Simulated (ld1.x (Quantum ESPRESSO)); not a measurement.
# Ru: generating and testing an ultrasoft potential

Aim: build the potential from the settings below, then test how well it stands in for the atom: other configurations, scattering, ghost states and the plane-wave cutoff that it needs.

The numbers are computed with ld1.x (Quantum ESPRESSO) 7.5 (PBE, scalar-relativistic, spin-unpolarised reference atom).

### Step 1. Settings

The settings as typed:

* element: ruthenium (Ru, Z = 44)
* type: ultrasoft
* frozen core: [Ar] 3d10
* valence charge: 16
* reference configuration: 4s2 4p6 4d7 5s1 5p0
* partial waves: 4s (bound): rcut 1.70, rcutus 2.10 bohr; 5s (bound): rcut 1.70, rcutus 2.10 bohr; 4p (bound): rcut 1.50, rcutus 1.60 bohr; 5p (bound, empty): rcut 1.50, rcutus 1.60 bohr; 4d (bound): rcut 1.20, rcutus 1.60 bohr; 4d channel at 0.4 Ry: rcut 1.20, rcutus 1.60 bohr; 4f channel at 0.3 Ry: rcut 1.50, rcutus 1.90 bohr; 4f channel at 1.6 Ry: rcut 1.50, rcutus 1.90 bohr
* local potential: all-electron potential smoothed inside 1.60 bohr (lloc = -1)
* core correction: Bessel-smoothed model core, default radius (core density twice the valence density)
* augmentation charge: PSQ, inside the norm-conserving radii

### Step 2. The generation run

Ru.in

```
 &input
   title='Ru', zed=44., rel=1, dft='PBE', iswitch=3,
   config='[Kr] 4d7 4f-2 5s1 5p0',
   nld=4, rlderiv=2.30, eminld=-8.0, emaxld=5.0, deld=0.04
 /
 &inputp
   pseudotype=3, tm=.true., lloc=-1, rcloc=1.60,
   nlcc=.true., new_core_ps=.true.,
   which_augfun='PSQ', rmatch_augfun_nc=.true.,
   file_pseudopw='Ru.UPF', file_wfcaegen='ae.wfc', file_wfcncgen='nc.wfc', file_beta='beta', file_chi='chi', file_wfcusgen='us.wfc'
 /
8
4S  1  0   2.00   0.00  1.70  2.10  0.0
5S  2  0   1.00   0.00  1.70  2.10  0.0
4P  2  1   6.00   0.00  1.50  1.60  0.0
5P  3  1   0.00   0.00  1.50  1.60  0.0
4D  3  2   7.00   0.00  1.20  1.60  0.0
4D  3  2   0.00   0.40  1.20  1.60  0.0
4F  4  3  -2.00   0.30  1.50  1.90  0.0
4F  4  3  -2.00   1.60  1.50  1.90  0.0
 &test
   configts(1)='4s2 4p6 4d7 5s1 5p0'
 /
```

Started as:

```sh
$ ld1.x < Ru.in > Ru.out
```

Output in Ru.out (without the banner and most projector matrices):

```text
     Program LD1 v.7.5
     --------------------------- All-electron run ----------------------------

     Ru
     scalar relativistic calculation

     atomic number is 44.00
     dft =PBE   lsd =0 sic =0 latt =0  beta=0.20 tr2=1.0E-14
     Exchange-correlation= PBE
                           (   1   4   3   4   0   0   0)
     mesh =1233 r(mesh) = 101.06970 a.u. xmin = -7.00 dx = 0.01250
     1 Ry =  13.60569312 eV, c = 137.03599908

     n l     nl                  e(Ry)          e(Ha)          e(eV)
     1 0     1S 1( 2.00)     -1612.3846      -806.1923    -21937.6096
     2 0     2S 1( 2.00)      -231.8268      -115.9134     -3154.1644
     2 1     2P 1( 6.00)      -207.6229      -103.8115     -2824.8535
     3 0     3S 1( 2.00)       -40.8245       -20.4122      -555.4456
     3 1     3P 1( 6.00)       -32.8704       -16.4352      -447.2241
     4 0     4S 1( 2.00)        -5.6131        -2.8066       -76.3706
     4 1     4P 1( 6.00)        -3.4115        -1.7057       -46.4157
     3 2     3D 1(10.00)       -20.0737       -10.0369      -273.1169
     4 2     4D 1( 7.00)        -0.3823        -0.1912        -5.2021
     5 0     5S 1( 1.00)        -0.3116        -0.1558        -4.2393
     5 1     5P 1( 0.00)        -0.0671        -0.0335        -0.9124

     final scf error:  6.1E-15 reached in  31 iterations

     Etot =   -9061.510603 Ry,   -4530.755302 Ha, -123288.132501 eV

     Ekin =    9370.519994 Ry,    4685.259997 Ha,  127492.419439 eV
     Encl =  -21859.366718 Ry,  -10929.683359 Ha, -297411.835423 eV
     Eh   =    3694.086781 Ry,    1847.043390 Ha,   50260.611109 eV
     Exc  =    -266.750660 Ry,    -133.375330 Ha,   -3629.327625 eV

     normalization and overlap integrals

     s(1S/1S) =  1.000000  <r> =   0.0334  <r2> =    0.0015  r(max) =   0.0216
     s(2S/2S) =  1.000000  <r> =   0.1457  <r2> =    0.0250  r(max) =   0.1229
     s(2P/2P) =  1.000000  <r> =   0.1270  <r2> =    0.0197  r(max) =   0.0981
     s(3S/3S) =  1.000000  <r> =   0.4027  <r2> =    0.1856  r(max) =   0.3600
     s(3P/3P) =  1.000000  <r> =   0.4030  <r2> =    0.1888  r(max) =   0.3555
     s(4S/4S) =  1.000000  <r> =   1.0189  <r2> =    1.1771  r(max) =   0.9193
     s(4P/4P) =  1.000000  <r> =   1.1285  <r2> =    1.4617  r(max) =   0.9785
     s(3D/3D) =  1.000000  <r> =   0.3841  <r2> =    0.1767  r(max) =   0.3022
     s(4D/4D) =  1.000000  <r> =   1.7020  <r2> =    3.6414  r(max) =   1.2102
     s(5S/5S) =  1.000000  <r> =   3.3894  <r2> =   13.3290  r(max) =   2.7273
     s(5P/5P) =  1.000000  <r> =   5.3169  <r2> =   33.9885  r(max) =   3.9682

     ------------------------ End of All-electron run ------------------------

     --------------------- Generating US pseudopotential ---------------------

      Generating local potential from pseudized AE potential:
      Matching radius rcloc =   1.6000

      Local pseudo, rcloc= 1.593 Estimated cut-off energy=     9.97 Ry

      Computing core charge for nlcc:

       r > 0.66 : true rho core
      Core charge pseudized with two Bessel functions
      Integrated core pseudo-charge :  16.36
      Wfc-us  4S rcutus= 2.098  Estimated cut-off energy=    13.24 Ry
      Wfc-us  5S rcutus= 2.098  Estimated cut-off energy=    26.98 Ry
      Wfc-us  4P rcutus= 1.593  Estimated cut-off energy=    32.86 Ry
      Wfc-us  5P rcutus= 1.593  Estimated cut-off energy=    57.17 Ry
      Wfc-us  4D rcutus= 1.593  Estimated cut-off energy=    44.86 Ry
      Wfc-us  4D rcutus= 1.593  Estimated cut-off energy=    47.48 Ry
      Wfc-us  4F rcutus= 1.898  Estimated cut-off energy=    39.31 Ry
      Wfc-us  4F rcutus= 1.898  Estimated cut-off energy=    40.76 Ry

     Q pseudized with Bessel functions
     Expected ecutrho=     338.7991 due to l1=  2   l2=  2

     ------------------- End of pseudopotential generation -------------------

     [... the all-electron block is printed once more ...]


     Computing logarithmic derivative in   2.30385
     Computing logarithmic derivative in   2.30385
     Computing the partial wave expansion
     R is outside the sphere for l=    0 j= 0.00
     R is outside the sphere for l=    0 j= 0.00
     R is outside the sphere for l=    1 j= 0.00
     R is outside the sphere for l=    1 j= 0.00
     R is outside the sphere for l=    2 j= 0.00
     R is outside the sphere for l=    2 j= 0.00
     R is outside the sphere for l=    3 j= 0.00
     R is outside the sphere for l=    3 j= 0.00

     ---------------------- Testing the pseudopotential ----------------------

     Ru
     scalar relativistic calculation

     atomic number is 44.00   valence charge is 16.00
     dft =PBE   lsd =0 sic =0 latt =0  beta=0.20 tr2=1.0E-14
     mesh =1233 r(mesh) = 101.06970 xmin = -7.00 dx = 0.01250

     n l     nl             e AE (Ry)        e PS (Ry)    De AE-PS (Ry)
     1 0     4S   1( 2.00)       -5.61314       -5.61312       -0.00002
     2 1     4P   1( 6.00)       -3.41149       -3.41148       -0.00001
     3 2     4D   1( 7.00)       -0.38235       -0.38234       -0.00001
     2 0     5S   1( 1.00)       -0.31159       -0.31158       -0.00000
     3 1     5P   1( 0.00)       -0.06706       -0.06706       -0.00000

     eps = 2.0E-15  iter =  7

     Etot =   -9061.510603 Ry,   -4530.755302 Ha, -123288.132501 eV
     Etotps =  -261.001014 Ry,    -130.500507 Ha,   -3551.099702 eV

     Ekin =      66.518794 Ry,      33.259397 Ha,     905.034301 eV
     Encl =    -400.994095 Ry,    -200.497048 Ha,   -5455.802603 eV
     Ehrt =     162.242621 Ry,      81.121310 Ha,    2207.423308 eV
     Ecxc =     -93.605405 Ry,     -46.802703 Ha,   -1273.566418 eV
     (Ecc =     -69.056373 Ry,     -34.528187 Ha,    -939.559823 eV)
     Epseu=       4.837072 Ry,       2.418536 Ha,      65.811711 eV

     ---------------------- End of pseudopotential test ----------------------
```

Run time: 0.97 s. Hardware: 1 thread of Neoverse-V2, shared host. This counts the later configuration tests of the new file too.

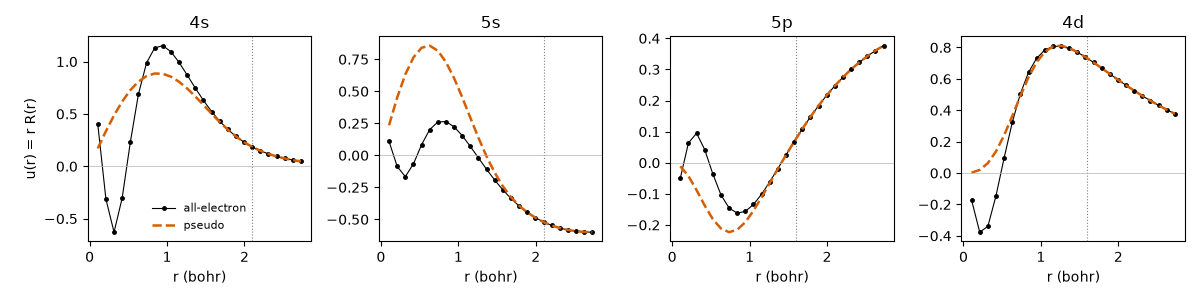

Bound waves of the atom and their pseudo partners (4s, 5s, 5p, 4d), with the matching radii dotted. The curves join 26 sampled radii, too few to resolve the innermost nodes.

### Step 3. Configuration tests

Ru.test.in

```
 &input
   title='Ru', zed=44., rel=1, dft='PBE', iswitch=2,
   config='[Kr] 4d7 4f-2 5s1 5p0'
 /
 &test
   file_pseudo='Ru.UPF', nconf=8,
   configts(1)='4s2 4p6 4d7 5s1 5p0',
   configts(2)='4s2 4p6 4d7 5s0 5p0',
   configts(3)='4s2 4p6 4d6 5s0 5p0',
   configts(4)='4s2 4p6 4d5 5s0 5p0',
   configts(5)='4s1 4p6 4d7 5s1 5p0',
   configts(6)='4s2 4p6 4d7.5 5s0.5 5p0',
   configts(7)='4s2 4p6 4d6 5s1 5p1',
   configts(8)='4s2 4p6 4d6 5s1 5p0'
 /
```

Started as:

```sh
$ ld1.x < Ru.test.in > Ru.test.out
```

Ru.test.out, the pseudopotential blocks:

```text
     ---------------------- Testing the pseudopotential ----------------------

     Ru
     scalar relativistic calculation

     atomic number is 44.00   valence charge is 16.00
     dft =PBE   lsd =0 sic =0 latt =0  beta=0.20 tr2=1.0E-14
     mesh =1233 r(mesh) = 101.06970 xmin = -7.00 dx = 0.01250

     n l     nl             e AE (Ry)        e PS (Ry)    De AE-PS (Ry)
     1 0     4S   1( 2.00)       -5.61314       -5.61312       -0.00002
     2 1     4P   1( 6.00)       -3.41149       -3.41148       -0.00001
     3 2     4D   1( 7.00)       -0.38235       -0.38234       -0.00001
     2 0     5S   1( 1.00)       -0.31159       -0.31158       -0.00000
     3 1     5P   1( 0.00)       -0.06706       -0.06706       -0.00000

     eps = 2.0E-15  iter =  7

     Etot =   -9061.510603 Ry,   -4530.755302 Ha, -123288.132501 eV
     Etotps =  -261.001014 Ry,    -130.500507 Ha,   -3551.099702 eV

     Ekin =      66.518794 Ry,      33.259397 Ha,     905.034301 eV
     Encl =    -400.994095 Ry,    -200.497048 Ha,   -5455.802603 eV
     Ehrt =     162.242621 Ry,      81.121310 Ha,    2207.423308 eV
     Ecxc =     -93.605405 Ry,     -46.802703 Ha,   -1273.566418 eV
     (Ecc =     -69.056373 Ry,     -34.528187 Ha,    -939.559823 eV)
     Epseu=       4.837072 Ry,       2.418536 Ha,      65.811711 eV

     ---------------------- End of pseudopotential test ----------------------
```

7 tests gave no usable energy difference (4s2 4p6 4d7 5s0 5p0; 4s2 4p6 4d6 5s0 5p0; 4s2 4p6 4d5 5s0 5p0; 4s1 4p6 4d7 5s1 5p0; others); the test run stopped with "negative rho".

### Step 4. Logarithmic derivatives

Taken from the files of the generation run. The phase is arctan(r·u′/u) with u = r·R, unwrapped, with energies in Ry. A pole is an energy at which the radial function vanishes at the test radius. The pseudo phase is shifted by a multiple of π to meet the all-electron one at the reference energy. Levels narrower than the energy grid can be missing from the poles. Left out: s, p, where the overlap operator is not positive , so their phases aren't trusted. The last column is the largest difference on the grid between −1 and +1 Ry.

| channel | radius (bohr) | reference (Ry) | poles AE | poles PS | window around the reference with phases within 0.05 rad (Ry) | largest difference near zero (rad) |
| --- | --- | --- | --- | --- | --- | --- |
| d | 2.30 | -0.38 | 0.28 | 0.28 | the whole range | 0.000 |
| f | 2.30 | 0.30 | 3.98 | 4.00 | the whole range | 0.000 |

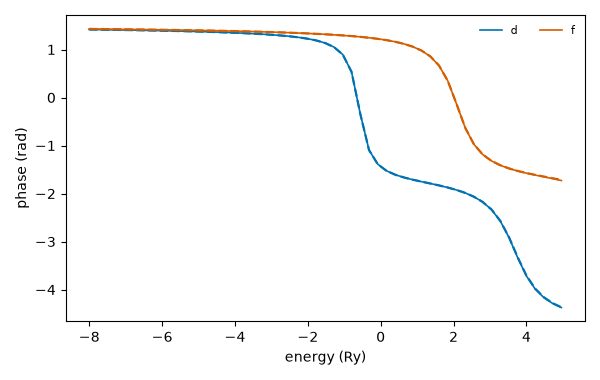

All-electron (solid) and pseudo (dashed) phases against energy.

### Step 5. Plane-wave convergence, by spherical Bessel functions

A separate test, outside the generator: the pseudo-atom's Hamiltonian at the reference potential is diagonalised in spherical Bessel functions j_l(qr) that vanish at 20 bohr, with q² up to the cutoff.

No cutoffs are read. The overlap operator is not positive in s, p (lowest eigenvalue -0.115), so the test is not defined there. The ghost test is not conclusive.

### Step 6. Outcome

| quantity | value |
| --- | --- |
| cutoffs | not determined |
| bound ghosts | not determined |
| configuration tests | no usable energy difference |
| largest phase difference near zero energy, channels read | 0.000 rad |
| lowest eigenvalue of the overlap (Bessel basis) | -0.115 (p) |
| density cutoff estimated by the generator | 339 Ry |

**Reading.** The overlap operator is not positive definite in s, p, so a plane-wave run would break down once the basis is large enough. The test run broke off, so later configurations gave nothing; no test gave an energy difference. No cutoffs are read. Ghosts could not be judged. Near zero energy the phases of the channels with partial waves that could be evaluated agree within 0.001 rad. These are tests on the free atom; a crystal test is still owed.
